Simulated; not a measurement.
CH4NNaSi

Input

```
basis:
  gaussian:
    orbitals: def2-TZVPD
crystal:
  periodic: [false, false, false]
  atoms:
    - symbol: C
      position_ang: [-0.009615, -0.162501, 0.896019]
    - symbol: N
      position_ang: [1.075609, 2.112374, 1.964274]
    - symbol: Na
      position_ang: [-1.060886, 2.085916, 0.982609]
    - symbol: Si
      position_ang: [0.543283, 0.403575, 2.491217]
    - symbol: H
      position_ang: [-0.447467, -1.164921, 0.800449]
    - symbol: H
      position_ang: [0.341163, 0.223556, -0.083506]
    - symbol: H
      position_ang: [1.756048, 2.120641, 1.199052]
    - symbol: H
      position_ang: [1.485145, 2.657417, 2.720532]
hamiltonian:
  xc: {name: PBE0}
output: {forces: true, orbitals: {seedname: orbitals}}
```

Command:

```sh
dft run input.yaml --threads 2 --pin off --max-ram 4350MiB --events-out events.jsonl --progress --plain --runs-dir runs
```

Geometry: PBE0-D3(BJ)/def2-SVP.

All numbers below come from isolated molecule in a Gaussian basis; Kohn-Sham density functional theory, functional PBE0.

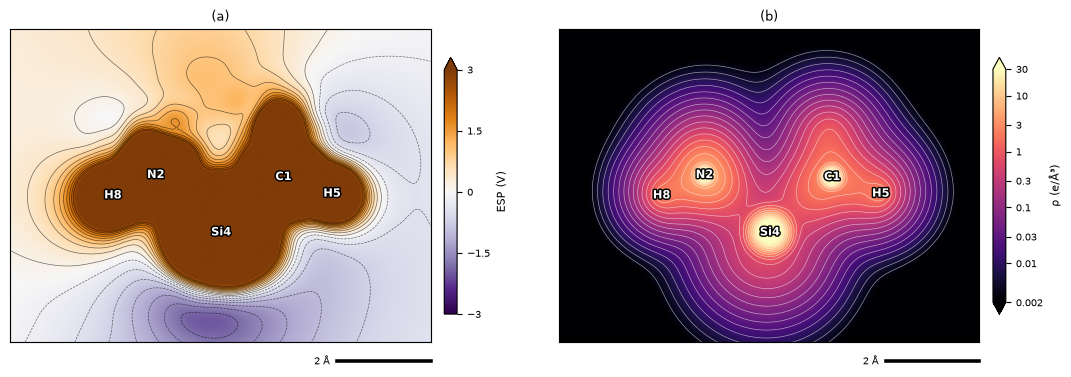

Figure 1. (a) molecular electrostatic potential; (b) total electron density on the plane of atoms Si4, C1 and H5.

> What does the map show?

- The plane passes through C, N, Si and H nuclei.
- C–Si (1.78 Å): ρ at the midpoint is about 1.1 e/Å³.
- Si–N (1.87 Å): ρ at the midpoint is about 0.84 e/Å³.
- N–H (1.02 Å): ρ is about 2.8 e/Å³ halfway.
- C–H (1.10 Å): ρ at the midpoint is about 1.9 e/Å³.
- In this plane, outside the dense part of the molecule, the potential is most negative (−2.0 V) near N2.

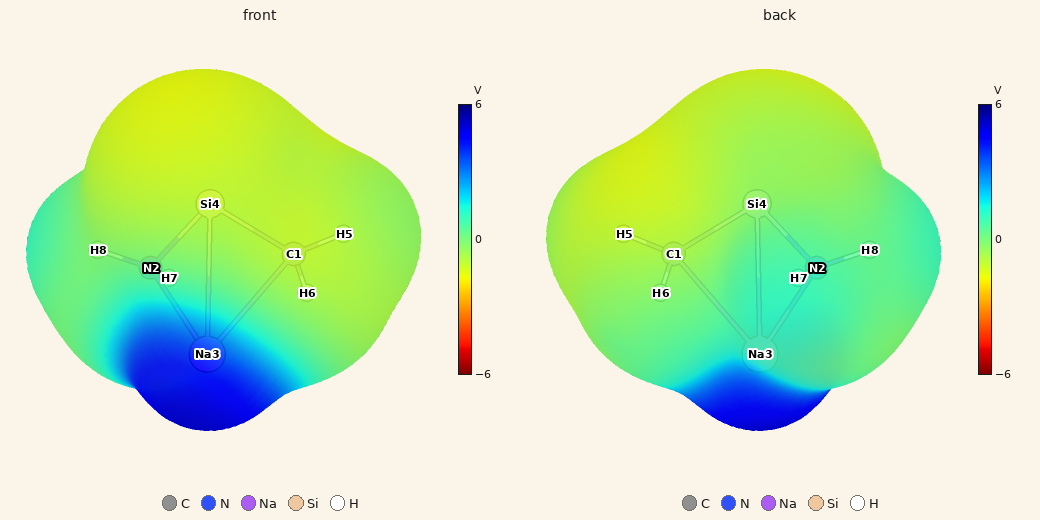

Figure 2. The electrostatic potential painted on the density surface at 0.001 e/bohr³, seen from the front and from behind; red is negative and blue positive.

> Where is the surface potential most negative and most positive?

The most negative region (about −1.6 V) lies over H8, the most positive (about +5.1 V) over Na3.

> What dipole moment does the calculation give?

Its dipole moment is 6.90 D.

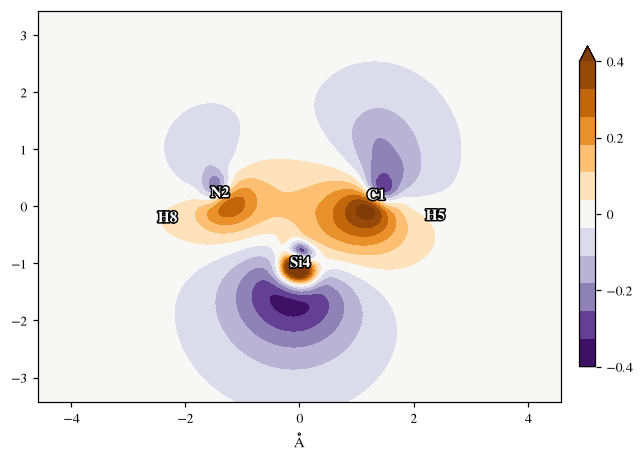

Figure 3. The HOMO on the plane of atoms C1, Si4 and N2 (values in Å⁻³ᐟ²; the overall sign is arbitrary).

> What is the character of this orbital?

By Hirshfeld shares it lies mainly on Si4 (about 55 %), C1 (about 25 %) and Na3 (about 5 %). Its energy is −5.16 eV.

The run behind this (8 atoms in its input) took 5.7 s of wall time on 2 threads of Arm Neoverse V1. The host was shared, and the program was a development build.
